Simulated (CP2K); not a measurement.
# 3-methoxythiophene: bond lengths and angles

3-methoxythiophene (C₅H₆OS), its geometry optimised with PBE in CP2K. Hydrogen atoms carry no label.

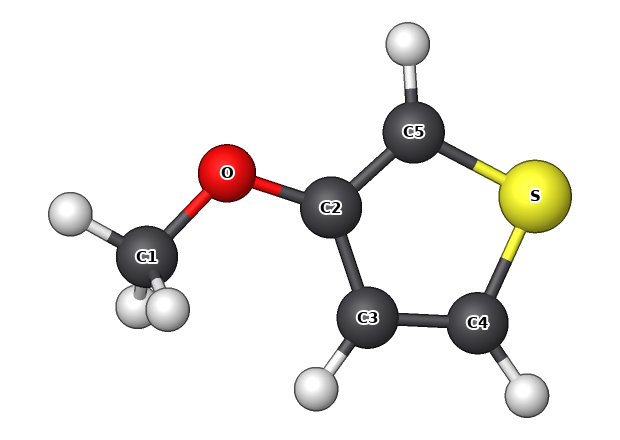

All atoms other than hydrogen lie in one plane, to within 0.01 Å. Among the bonds without hydrogen the shortest is an O–C bond with 1.372 Å, the longest an S–C bond with 1.715 Å.

| bond | length (Å) |
| --- | --- |
| C1–O | 1.432 |
| O–C2 | 1.372 |
| C2–C3 | 1.430 |
| C2–C5 | 1.384 |
| C3–C4 | 1.378 |
| C4–S | 1.713 |
| S–C5 | 1.715 |

| angle | degrees |
| --- | --- |
| C1–O–C2 | 116.5 |
| O–C2–C3 | 126.8 |
| O–C2–C5 | 120.4 |
| C3–C2–C5 | 112.9 |
| C2–C3–C4 | 111.8 |
| C3–C4–S | 111.8 |
| C4–S–C5 | 92.6 |
| C2–C5–S | 110.9 |

The run (CP2K, relaxation, PBE, C5H6OS, 13 atoms, basis TZV2P-MOLOPT) took 4.2 min on 2 threads of Arm Neoverse V2, shared host.
